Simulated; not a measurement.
C3H13BSi: several calculations on one system

### Relaxation

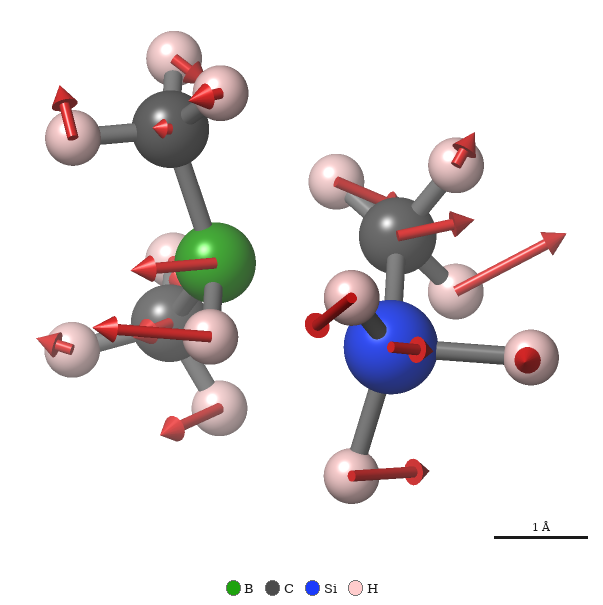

This is a relaxation of C₃H₁₃BSi (started from a transition state, displaced along its imaginary mode). The starting structure is drawn; red arrows show the displacements, at their true length. The two geometries are superimposed by the best rigid fit.

Style: ball-and-stick. Shown from a free direction.

Computed with RKS PBE0-D4/def2-TZVP.

Input file:
```yaml
crystal:
  periodic: [false, false, false]
  atoms:
    - {symbol: B, position_ang: [-0.570459, -0.275624, 0.172089]}
    - {symbol: C, position_ang: [1.048138, 0.531178, -0.722325]}
    - {symbol: C, position_ang: [-1.718567, 0.751528, -0.212792]}
    - {symbol: C, position_ang: [-0.562331, -1.761629, -0.387391]}
    - {symbol: Si, position_ang: [1.415799, 0.580765, 1.070073]}
    - {symbol: H, position_ang: [-0.328781, -0.247115, 1.359208]}
    - {symbol: H, position_ang: [0.666633, 1.581300, 1.883881]}
    - {symbol: H, position_ang: [2.778544, 1.225176, 0.885187]}
    - {symbol: H, position_ang: [1.733326, -0.720331, 1.725733]}
    - {symbol: H, position_ang: [1.944931, -0.025281, -1.044309]}
    - {symbol: H, position_ang: [0.258351, 0.213639, -1.436109]}
    - {symbol: H, position_ang: [1.191837, 1.604554, -0.935176]}
    - {symbol: H, position_ang: [-1.965289, 0.773196, -1.279902]}
    - {symbol: H, position_ang: [-2.622860, 0.437239, 0.322148]}
    - {symbol: H, position_ang: [-1.511691, 1.778848, 0.106905]}
    - {symbol: H, position_ang: [0.367262, -2.302722, -0.178843]}
    - {symbol: H, position_ang: [-0.764728, -1.839744, -1.461294]}
    - {symbol: H, position_ang: [-1.360314, -2.305179, 0.133015]}
basis:
  gaussian: {orbitals: def2-TZVP}
hamiltonian: {xc: pbe0, dispersion: d4}
relax: {f_tol: 0.005, max_steps: 200}
```

Run as
```bash
dft run in.yaml --threads 4 --pin off --events-out ev --progress --plain --max-ram 66560MiB --backend cuda --devices 0, --max-vram 37GiB
```

Atoms of which element are displaced furthest, and by how much?

Answer. Hydrogen: up to 1.35 Å, against 1.00 Å for boron.

What happened in the run?

Answer. Over 42 accepted moves (43 points after the start) the energy falls by 21.2 kcal/mol. The largest force component goes from 2.3 to 0.005 eV/Å. The line search rejected the trial step at point 39 of the run, counted from 0. The forces were under the threshold at step 40 (counted from 0), but the run went on from there. The largest moves after the best rigid fit, 1.35 Å, are those of H6 and H10. By element the largest moves are H 1.35 Å, B 1.00 Å, C 0.87 Å, Si 0.63 Å. Among the contacts that change: B1–C2 2.018 → 3.860 Å, Si5–H6 1.953 → 3.761 Å, B1–Si5 2.342 → 3.388 Å, C2–Si5 1.830 → 1.867 Å. Bond angles that change, for instance: Si5–C2–H11 141.2° → 110.9°, C2–Si5–H8 94.2° → 110.9°, Si5–C2–H10 97.8° → 110.5°.

### Relaxation

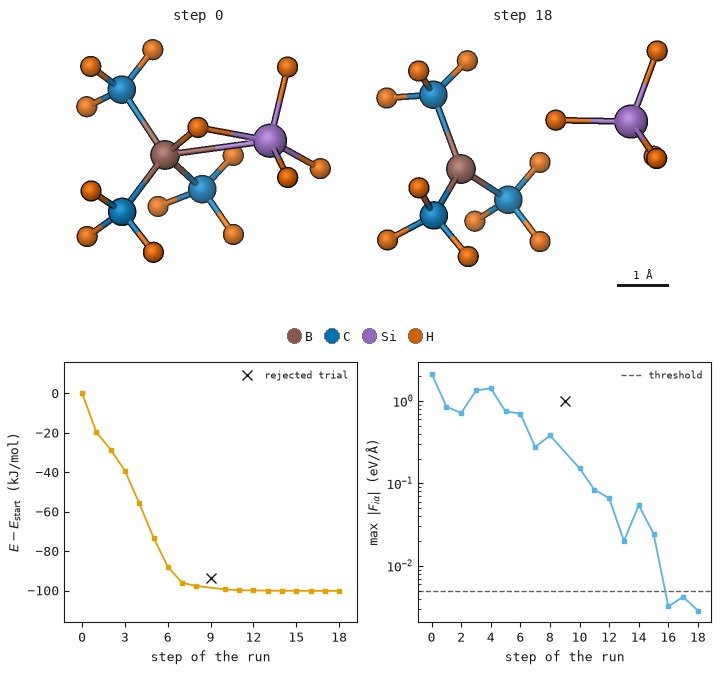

First and last geometry of a relaxation of C3H13BSi (started from a transition state, displaced along its imaginary mode), with the history of the run. The picture is a ball-and-stick view, seen at a tilt.

These are results of RKS PBE0-D4/def2-TZVP, not measurements.

Input
```yaml
crystal:
  periodic: [false, false, false]
  atoms:
    - {symbol: B, position_ang: [-0.295418, -0.131465, -0.059424]}
    - {symbol: C, position_ang: [0.824969, 0.451245, -1.013942]}
    - {symbol: C, position_ang: [-1.643104, 0.773594, -0.178008]}
    - {symbol: C, position_ang: [-0.491236, -1.721409, -0.348009]}
    - {symbol: Si, position_ang: [1.219259, 0.468514, 1.342827]}
    - {symbol: H, position_ang: [-0.162231, -0.157758, 1.229579]}
    - {symbol: H, position_ang: [0.717883, 1.547362, 2.247552]}
    - {symbol: H, position_ang: [2.460745, 1.080593, 0.734188]}
    - {symbol: H, position_ang: [1.754092, -0.708832, 2.091375]}
    - {symbol: H, position_ang: [1.793245, -0.082713, -1.026018]}
    - {symbol: H, position_ang: [0.354262, 0.305059, -2.021296]}
    - {symbol: H, position_ang: [1.050972, 1.529552, -0.913341]}
    - {symbol: H, position_ang: [-1.945152, 0.800546, -1.232780]}
    - {symbol: H, position_ang: [-2.493869, 0.372458, 0.380098]}
    - {symbol: H, position_ang: [-1.506953, 1.816412, 0.127631]}
    - {symbol: H, position_ang: [0.403331, -2.322413, -0.153846]}
    - {symbol: H, position_ang: [-0.721482, -1.850116, -1.413229]}
    - {symbol: H, position_ang: [-1.319511, -2.170830, 0.206745]}
basis:
  gaussian: {orbitals: def2-TZVP}
hamiltonian: {xc: pbe0, dispersion: d4}
relax: {f_tol: 0.005, max_steps: 200}
```

Launched with:
```bash
dft run in.yaml --threads 4 --pin off --events-out ev --progress --plain --max-ram 66560MiB --backend cuda --devices 0, --max-vram 37GiB
```

Did the run converge, and what did it change?

Answer. It converged. Over 17 accepted moves (18 points after the start) the energy falls by 100.2 kJ/mol. The largest force component goes from 2.1 to 0.0029 eV/Å. The line search rejected the trial step at point 9 of the run, counted from 0. The largest moves after the best rigid fit, 1.15 Å, are those of H7 and H9. By element the largest moves are H 1.15 Å, Si 1.07 Å, B 0.80 Å, C 0.56 Å. Some distances before and after: B1–Si5 2.150 → 3.874 Å, C2–Si5 2.390 → 4.010 Å, B1–H6 1.296 → 2.726 Å, B1–C3 1.628 → 1.571 Å. Bonds break, among them: B1–H6 (1.30 → 2.73 Å), B1–Si5 (2.15 → 3.87 Å). Among the angles between lasting bonds that change: H6–Si5–H8 151.9° → 109.6°, H6–Si5–H7 92.2° → 109.2°, C2–B1–C3 109.7° → 119.8°.

### Reaction

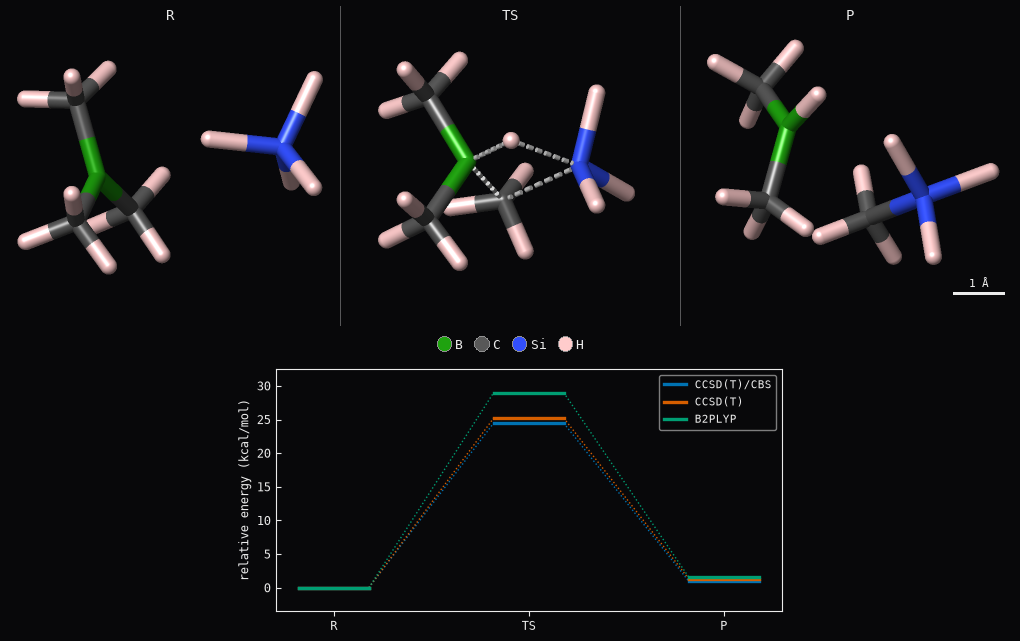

A reaction step of C3H13BSi, with its energy diagram. The picture is a stick view, seen at a tilt. Dashed sticks mark bonds that form or break.

Stationary points at PBE0-D4/def2-TZVP, single-point energies with CCSD(T)/CBS, CCSD(T), B2PLYP (def2-TZVPP where no basis is named). The energies are electronic, without zero-point or thermal terms, and both ends are the relaxed geometries reached downhill from the saddle, with any fragments still in contact. CCSD(T)/CBS stands for a frozen-core estimate: MP2 correlation extrapolated from def2-TZVPP and def2-QZVPP, CCSD(T) minus MP2 from the smaller set.

Question: What happens, and what does it cost?

Answer: Counted by bonded pieces, R holds C₃H₉B + SiH₄ and P holds CH₆Si + C₂H₇B. From R over the saddle to P, bonds form: B–H (2.73 → 1.25 → 1.20 Å), C–Si (4.01 → 2.11 → 1.87 Å). Bonds break: B–C (1.57 → 1.79 → 3.86 Å), H–Si (1.48 → 1.73 → 3.76 Å). The saddle has one imaginary mode, 159i cm⁻¹. The end R keeps a soft imaginary mode of 86i cm⁻¹, so it isn't quite a minimum. With CCSD(T)/CBS the barrier is 24.5 kcal/mol from R and 23.5 kcal/mol from P, and P lies 1.0 kcal/mol above R.

```tsv
level	barrier from R (kcal/mol)	barrier from P (kcal/mol)	P less R (kcal/mol)
CCSD(T)/CBS	24.5	23.5	1.0
CCSD(T)	25.2	23.8	1.4
B2PLYP	29.0	27.4	1.6
```

Against CCSD(T)/CBS, CCSD(T) comes closest on the barrier from R (+0.8 kcal/mol) and B2PLYP misses most (+4.5 kcal/mol).

Limits of the set-up: the start holds two separate molecules, 2.7 Å apart at their closest, whose relative position is a soft coordinate.

Time and hardware: 11 of the runs behind this (inputs of 18 atoms) took 5.5 s to 3.2 min of wall time each (median 16 s), on one NVIDIA H100 GPU, with 4 threads of AMD EPYC 7R13. Among them: CCSD(T)/def2-TZVPP (3 runs), 11 to 16 s each; PBE0-D4/def2-TZVP (2 runs), 54 to 99 s each; PBE0-D4/def2-TZVP vibrational analysis (3 runs), 2.8 to 3.2 min each. This isn't a like-for-like benchmark. The hosts and some GPUs were shared with other jobs. The program was a development build.
